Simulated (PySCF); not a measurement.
Core-level calculation, with input and output: GeH3F2 (charge −1)

System: GeH3F2, charge −1.
Method: delta-SCF UKS SCAN, aug-pcX-2 on the ionised atom, aug-pcseg-1 elsewhere, spin-free X2C (PySCF 2.14.0).

Figures and captions count atoms from 1; the log counts them from 0 in places.

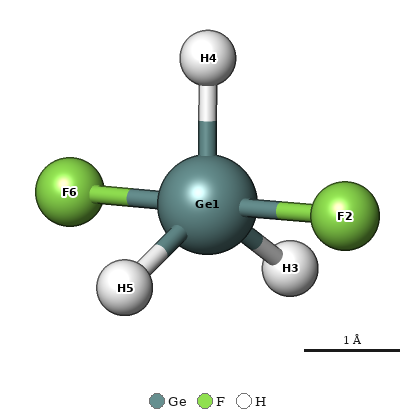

Figure 1. The structure as given in the input (ball-and-stick view, seen at a tilt; atoms are numbered from 1 in the order of the input). Sticks mark near contacts.

Input:
```
{"job": {"kind": "xps", "holes": 4, "basis": "aug-pcX-2", "basis_other": "aug-pcseg-1"}, "charge": -1, "multiplicity": 1, "parts": [{"atoms": "0-4", "charge": 0, "multiplicity": 1}, {"atoms": "5-5", "charge": -1, "multiplicity": 1}]}
Ge    -0.483747    -0.042338    -0.017269
F      1.261241    -0.752475     0.273804
H     -0.756560    -1.142968    -1.070739
H      0.141435     1.306276    -0.448206
H     -0.839922    -0.299198     1.466812
F     -2.225745     0.676074    -0.312842
```

The first line tells a small driver script what to run in PySCF; the rest is the geometry in Å.

Machine: 1 CPU thread, shared host.

Launch command:
```bash
OMP_NUM_THREADS=1 python <driver script> task.json out
```

Output:
```
ground state, core basis on atom 5 (F), 147 functions
  cycle   1  E = -2295.54656097  |g| = 9.91e-01
  cycle   2  E = -2294.35410578  |g| = 2.81e+00
  cycle   3  E = -2295.70749596  |g| = 1.13e-01
  cycle   4  E = -2295.70671431  |g| = 1.56e-01
  cycle   5  E = -2295.71025234  |g| = 3.56e-02
  cycle   6  E = -2295.71047254  |g| = 7.18e-03
  cycle   7  E = -2295.71047400  |g| = 1.86e-03
  cycle   8  E = -2295.71048221  |g| = 2.87e-04
  E(ground) = -2295.83284425 Eh
hole in F 1s of atom 5
  cycle   1  E = -2269.64523715  |g| = 2.59e+00
  cycle   2  E = -2269.64919696  |g| = 2.13e+00
  cycle   3  E = -2270.52746959  |g| = 3.32e-01
  cycle   4  E = -2270.49854932  |g| = 4.24e-01
  cycle   5  E = -2270.55935720  |g| = 2.80e-02
  cycle   6  E = -2270.55959769  |g| = 9.56e-03
  cycle   7  E = -2270.55963676  |g| = 2.44e-03
  cycle   8  E = -2270.55964106  |g| = 6.69e-04
  cycle   9  E = -2270.55964088  |g| = 1.43e-04
  E(ion) = -2270.69019549 Eh   <S^2> = 0.7570   hole on atom = 1.000   binding energy = 684.166 eV

== part 2 alone, relaxed ==
ground state, core basis on atom 0 (F), 61 functions
  cycle   1  E = -99.78308492  |g| = 9.82e-01
  cycle   2  E = -95.23739016  |g| = 4.17e+00
  cycle   3  E = -99.95347258  |g| = 1.80e-01
  cycle   4  E = -99.95466282  |g| = 1.38e-01
  cycle   5  E = -99.95708893  |g| = 4.34e-02
  cycle   6  E = -99.95735148  |g| = 1.50e-02
  cycle   7  E = -99.95738804  |g| = 4.72e-04
  cycle   8  E = -99.95738850  |g| = 2.03e-05
  E(ground) = -99.95213766 Eh
hole in F 1s of atom 0
  cycle   1  E = -74.04312920  |g| = 2.59e+00
  cycle   2  E = -74.15354362  |g| = 2.10e+00
  cycle   3  E = -74.95532933  |g| = 1.60e-01
  cycle   4  E = -74.95826876  |g| = 2.28e-02
  cycle   5  E = -74.95836096  |g| = 2.40e-03
  cycle   6  E = -74.95836277  |g| = 9.99e-04
  cycle   7  E = -74.95836286  |g| = 9.95e-05
  E(ion) = -74.96093504 Eh   <S^2> = 0.7570   hole on atom = 1.000   binding energy = 680.045 eV
```

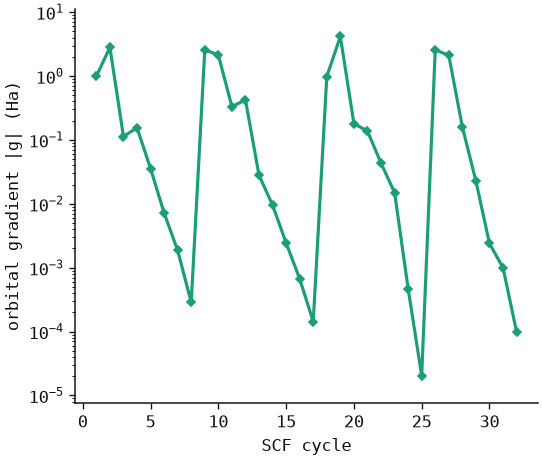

Figure 2. Convergence of the self-consistent field: orbital gradient |g| against the SCF cycle. All cycles printed in the log are drawn one after another.

Summary:

| quantity | value |
| --- | --- |
| outcome | converged |
| wall time | 11 s |
| peak memory | 0.61 GiB |

Hardware: one thread of Arm Neoverse N1. The machine was shared with other jobs.
